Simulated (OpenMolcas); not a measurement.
**A workflow on C3H6O (acetone)**

We compute the energy (singlet C3H6O, HF/ANO-RCC-MB), then a single-point energy (singlet C3H6O, CASSCF(4,4)/ANO-RCC-VDZP), then a single-point energy (singlet C3H6O, CASPT2(4,4)/ANO-RCC-VDZP), then the energy (singlet C3H6O, CASPT2(4,4)/ANO-RCC-VDZP) of C3H6O. 

The calculation is run with OpenMolcas 26.06.

### 1 The molecule

The species is C3H6O (10 atoms), meant as a singlet with charge 0. As SMILES, `CC(C)=O`. Geometry: relaxed at PBE0-D4/def2-TZVP.

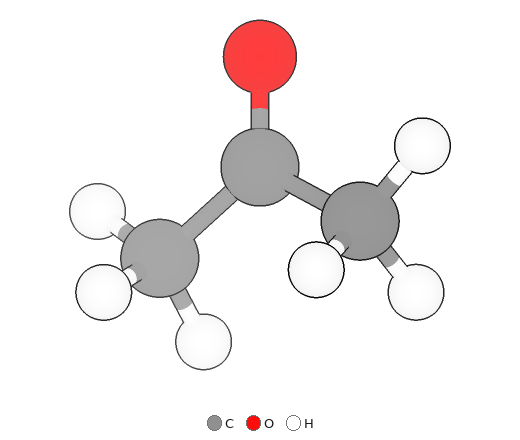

The structure, seen from a chosen angle (carbon grey, oxygen red, hydrogen white).

### 2 A single-point energy at HF/ANO-RCC-MB (DKH2) (run 1)

File step1.inp:

```
* C3H6O Hartree-Fock
>>> EXPORT MOLCAS_PRINT=2

&GATEWAY
 Coord
 10
 bohr
 C     -1.44280590     1.59436193    -1.14422917
 C      0.94108361     0.08825021    -0.75702429
 C      0.99229519    -1.63688077     1.50630069
 O      2.71175699     0.25473508    -2.18093292
 H     -3.09404858     0.35243392    -1.15518958
 H     -1.69791892     2.91169001     0.42896783
 H     -1.33754815     2.64448274    -2.90942234
 H     -0.44200694    -3.11067817     1.29181678
 H      2.84725035    -2.50502095     1.69281666
 H      0.52175338    -0.59337400     3.22651839
 Basis=ANO-RCC-MB
 Group=NoSym

&SEWARD

&SCF
 PrOrbitals=1 1
```

On the command line:

```
$ export MOLCAS_MEM=1860
$ pymolcas step1.inp > step1.log
```

What it wrote:

```text
--- Start Module: gateway ---
[...]
--- Stop Module: gateway /rc=_RC_ALL_IS_WELL_ ---
--- Start Module: seward ---
[...]
      Basis functions           26
--- Stop Module: seward /rc=_RC_ALL_IS_WELL_ ---
[...]
--- Start Module: scf ---
[...]
       Convergence after  11 Iterations
[...]
::    Total SCF energy                               -191.8273630589
[...]
      Total spin, S                                     0.0000000000
[...]
      Total electronic charge=   32.000000
      Total            charge=   -0.000000
[...]
      Dipole Moment (debye):
      Origin of the operator (angstrom)=    0.4197    0.0394   -0.3376
                   X= -2.3334E+00               Y= -2.1889E-01               Z=  1.8768E+00           Total=  3.0025E+00
      Quadrupole Moment (debye*angstrom):
[...]
--- Stop Module: scf /rc=_RC_ALL_IS_WELL_ ---
[...]
```

Wall time 3.6 s (1 thread of AMD EPYC 7B13 (Zen 3), shared host); peak memory 0.38 GiB.

### 3 A single-point energy at CASSCF(4,4)/ANO-RCC-VDZP (DKH2, RICD fitting) (run 2)

File step2.inp:

```
&gateway
coord
10
bohr
C     -1.44280590     1.59436193    -1.14422917
C      0.94108361     0.08825021    -0.75702429
C      0.99229519    -1.63688077     1.50630069
O      2.71175699     0.25473508    -2.18093292
H     -3.09404858     0.35243392    -1.15518958
H     -1.69791892     2.91169001     0.42896783
H     -1.33754815     2.64448274    -2.90942234
H     -0.44200694    -3.11067817     1.29181678
H      2.84725035    -2.50502095     1.69281666
H      0.52175338    -0.59337400     3.22651839
basis = ANO-RCC-MB
group = NoSym
&seward
&rasscf
fileorb = $CurrDir/step1.ScfOrb
spin = 1
nactel = 4 0 0
inactive = 14
ras2 = 4
orblisting = Nothing
>>> COPY $Project.RunFile RUNFIL1
>>> COPY $Project.RasOrb INPORB
&gateway
coord
10
bohr
C     -1.44280590     1.59436193    -1.14422917
C      0.94108361     0.08825021    -0.75702429
C      0.99229519    -1.63688077     1.50630069
O      2.71175699     0.25473508    -2.18093292
H     -3.09404858     0.35243392    -1.15518958
H     -1.69791892     2.91169001     0.42896783
H     -1.33754815     2.64448274    -2.90942234
H     -0.44200694    -3.11067817     1.29181678
H      2.84725035    -2.50502095     1.69281666
H      0.52175338    -0.59337400     3.22651839
basis = ANO-RCC-VDZP
group = NoSym
ricd
&seward
>>> COPY $Project.RunFile RUNFIL2
&expbas
&rasscf
fileorb = $Project.ExpOrb
spin = 1
nactel = 4 0 0
inactive = 14
ras2 = 4
orblisting = Nothing
orbappear = Compact
```

On the command line:

```
$ export MOLCAS_MEM=1860
$ pymolcas step2.inp > step2.log
```

What it wrote:

```text
--- Start Module: gateway ---
[...]
      Basis functions           26
[...]
      Number of active orbitals                  4
[...]
      Spin quantum number                      0.0
[...]
      Active orbitals                            4
[...]
      Number of CSFs                            20
[...]
      Number of root(s) required                 1
[...]
      Convergence after 26 iterations
[...]
      printout of CI-coefficients larger than  0.05 for root  1
      energy=    -191.881561
      conf/sym  1111     Coeff  Weight
             1  2200  -0.97051 0.94189
             8  2002   0.08380 0.00702
            12  0220   0.22053 0.04863
      Natural orbitals and occupation numbers for root  1
      sym 1:   1.900040   1.982921   0.100323   0.016716
      ************************************************************************************************************************
      *                                                    Final results                                                     *
[...]
::    RASSCF root number  1 Total energy:   -191.88156074
[...]
      Basis functions           86
[...]
      Convergence after 14 iterations
[...]
      Natural orbitals and occupation numbers for root  1
      sym 1:   1.929615   1.983726   0.070638   0.016021
      ************************************************************************************************************************
      *                                                    Final results                                                     *
[...]
::    RASSCF root number  1 Total energy:   -192.17856172
[...]
      Dipole Moment (debye):
      Origin of the operator (angstrom)=    0.4197    0.0394   -0.3376
                   X= -2.3024E+00               Y= -2.2657E-01               Z=  1.8661E+00           Total=  2.9724E+00
      Quadrupole Moment (debye*angstrom):
[...]
```

It took 11 s on 1 thread of AMD EPYC 7B13 (Zen 3), shared host; peak memory 0.38 GiB.

### 4 A single-point energy at CASPT2(4,4)/ANO-RCC-VDZP (DKH2, RICD fitting, ipea shift 0.25 Eh, pt2 variant SS) (run 3)

File step3.input:

```
&gateway
 coord
 10
 bohr
 C     -1.44280590     1.59436193    -1.14422917
 C      0.94108361     0.08825021    -0.75702429
 C      0.99229519    -1.63688077     1.50630069
 O      2.71175699     0.25473508    -2.18093292
 H     -3.09404858     0.35243392    -1.15518958
 H     -1.69791892     2.91169001     0.42896783
 H     -1.33754815     2.64448274    -2.90942234
 H     -0.44200694    -3.11067817     1.29181678
 H      2.84725035    -2.50502095     1.69281666
 H      0.52175338    -0.59337400     3.22651839
 basis = ANO-RCC-VDZP
 group = NoSym
 ricd

&seward

&rasscf
 fileorb = $CurrDir/step2.RasOrb
 spin = 1
 nactel = 4 0 0
 inactive = 14
 ras2 = 4
 orblisting = Nothing
 orbappear = Compact

&caspt2
 imaginary = 0.2
```

On the command line:

```
$ export MOLCAS_MEM=1860
$ pymolcas step3.input > step3.log
```

What it wrote:

```text
--- Start Module: gateway ---
[...]
--- Stop Module: gateway /rc=_RC_ALL_IS_WELL_ ---
[...]
      Basis functions           86
[...]
--- Start Module: rasscf ---
[...]
      Number of active orbitals                  4
[...]
      Spin quantum number                      0.0
[...]
      Active orbitals                            4
[...]
      Number of CSFs                            20
[...]
      Number of root(s) required                 1
[...]
      Convergence after  4 iterations
[...]
      printout of CI-coefficients larger than  0.05 for root  1
      energy=    -192.178562
      conf/sym  1111     Coeff  Weight
             1  2200  -0.97824 0.95696
             8  2002   0.08518 0.00726
            12  0220   0.18554 0.03443
      Natural orbitals and occupation numbers for root  1
      sym 1:   1.929621   1.983726   0.070632   0.016021
      ************************************************************************************************************************
      *                                                    Final results                                                     *
[...]
::    RASSCF root number  1 Total energy:   -192.17856172
[...]
      Total electronic charge=   32.000000
      Total            charge=   -0.000000
[...]
      Dipole Moment (debye):
      Origin of the operator (angstrom)=    0.4197    0.0394   -0.3376
                   X= -2.3025E+00               Y= -2.2654E-01               Z=  1.8661E+00           Total=  2.9724E+00
      Quadrupole Moment (debye*angstrom):
[...]
--- Stop Module: rasscf /rc=_RC_ALL_IS_WELL_ ---
[...]
--- Start Module: caspt2 ---
[...]
      E2 (Variational):          -0.5632424399
      Total energy:            -192.7418041611
[...]
      Reference weight:           0.84850
[...]
::    CASPT2 Root  1     Total energy:   -192.74180416
[...]
--- Stop Module: caspt2 /rc=_RC_ALL_IS_WELL_ ---
[...]
```

Wall time 6.6 s (1 thread of AMD EPYC 7B13 (Zen 3), shared host); peak memory 0.08 GiB.

### 5 The distorted shape: the energy at CASPT2(4,4)/ANO-RCC-VDZP (DKH2, RICD fitting, ipea shift 0.25 Eh, pt2 variant SS) (run 4)

File step4.input:

```
&GATEWAY
Coord
10
angstrom
C       -0.861664       0.889642      -0.615370
C        0.399836       0.092642      -0.410470
C        0.426936      -0.820258       0.787230
O        1.336836       0.180742      -1.163970
H       -1.735464       0.232442      -0.621170
H       -0.996664       1.586742       0.217130
H       -0.805964       1.445342      -1.549470
H       -0.332064      -1.600158       0.673730
H        1.506700      -1.325600       0.895800
H        0.177936      -0.268058       1.697530
Basis = ANO-RCC-VDZP
Group = NoSym
RICD
&SEWARD
&RASSCF
FileOrb = $CurrDir/step2.RasOrb
Spin = 1
Nactel = 4 0 0
Inactive = 14
Ras2 = 4
OrbListing = Nothing
OrbAppear = Compact
&CASPT2
Imaginary = 0.2
```

On the command line:

```
$ export MOLCAS_MEM=1860
$ pymolcas step4.input > step4.log
```

What it wrote:

```text
--- Start Module: gateway ---
[...]
--- Stop Module: gateway /rc=_RC_ALL_IS_WELL_ ---
[...]
      Basis functions           86
[...]
--- Start Module: rasscf ---
[...]
      Number of active orbitals                  4
[...]
      Spin quantum number                      0.0
[...]
      Active orbitals                            4
[...]
      Number of CSFs                            20
[...]
      Number of root(s) required                 1
[...]
      Convergence after  9 iterations
[...]
      printout of CI-coefficients larger than  0.05 for root  1
      energy=    -192.171314
      conf/sym  1111     Coeff  Weight
             1  2200  -0.97817 0.95681
             8  2002   0.08516 0.00725
            12  0220   0.18595 0.03458
      Natural orbitals and occupation numbers for root  1
      sym 1:   1.929317   1.983736   0.070932   0.016015
      ************************************************************************************************************************
      *                                                    Final results                                                     *
[...]
::    RASSCF root number  1 Total energy:   -192.17131352
[...]
      Total electronic charge=   32.000000
      Total            charge=   -0.000000
[...]
      Dipole Moment (debye):
      Origin of the operator (angstrom)=    0.3232    0.0845   -0.3473
                   X= -2.3532E+00               Y= -1.8426E-01               Z=  1.8365E+00           Total=  2.9907E+00
      Quadrupole Moment (debye*angstrom):
[...]
--- Stop Module: rasscf /rc=_RC_ALL_IS_WELL_ ---
[...]
--- Start Module: caspt2 ---
[...]
      E2 (Variational):          -0.5645156114
      Total energy:            -192.7358291278
[...]
      Reference weight:           0.84720
[...]
::    CASPT2 Root  1     Total energy:   -192.73582913
[...]
--- Stop Module: caspt2 /rc=_RC_ALL_IS_WELL_ ---
[...]
```

It took 7.5 s on 1 thread of AMD EPYC 7B13 (Zen 3), shared host; peak memory 0.08 GiB.

### 6 Overview of the runs

```tsv
run	level	integral approximation	active rule	partner	energy (Eh)	dipole moment (D) of the reference	wall time
1	HF/ANO-RCC-MB (DKH2)	none	–	base	-191.827363	3.00	3.6 s
2	CASSCF(4,4)/ANO-RCC-VDZP (DKH2, RICD fitting)	RICD	frontier window	base	-192.178562	2.97	11 s
3	CASPT2(4,4)/ANO-RCC-VDZP (DKH2, RICD fitting, ipea shift 0.25 Eh, pt2 variant SS)	RICD	frontier window	base	-192.741804	2.97	6.6 s
4	CASPT2(4,4)/ANO-RCC-VDZP (DKH2, RICD fitting, ipea shift 0.25 Eh, pt2 variant SS)	RICD	frontier window	C3–H9 1.20 Å	-192.735829	2.99	7.5 s
```

### 7 Results

```
                                                         quantity          value
                                    distorted shape: total energy  -192.73583 Eh
                  distorted shape: dipole moment (CASSCF density)         2.99 D
energy change with the C3–H9 bond stretched from 1.088 to 1.197 Å       0.163 eV
```

**Reading.** With the C3–H9 bond stretched from 1.088 to 1.197 Å the energy rises by 0.16 eV (3.7 kcal/mol). The first shape isn't relaxed at this level, so the change isn't measured from a minimum. In run 1 the basis is minimal, so the values are rough. All runs together took 28 s, the longest 11 s.
